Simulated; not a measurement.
# Electrostatic potential of CN/Hf(0001)

A slab of CN/Hf(0001) between vacuum on both sides (PBE, 6 × 6 k-points in the plane). The curve is the electrostatic potential energy of an electron, averaged over planes parallel to the surface; zero is the Fermi level.

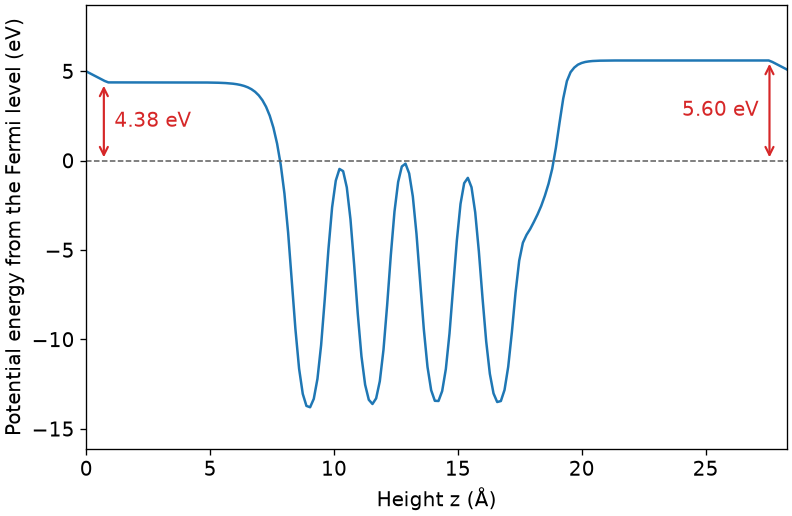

Away from the slab the potential is flat, and its height above the Fermi level is the work function: 5.60 eV on the upper face and 4.38 eV on the lower one. The difference of 1.22 eV is the step that the slab's dipole makes between its two sides. The kink at the cell's edge is the counter-step of the dipole correction. There is one CN to 17.7 Å² of surface. CN sits on the upper face alone, in fcc hollows; whether it would rather sit elsewhere isn't told here. The lower face is bare. Near the atoms the curve depends on how their cores are smoothed; only its flat parts count here. With so few layers the work function can still change by about a tenth of an eV as the slab grows.

Values given without a source come from calculations.

Measured cost: 34 min on 4 threads of Arm Neoverse V2, shared host (relaxation of atoms and DOS, PBE, Hf8CN, 20 atoms, k-mesh 6×6×1, cutoff 420 eV).
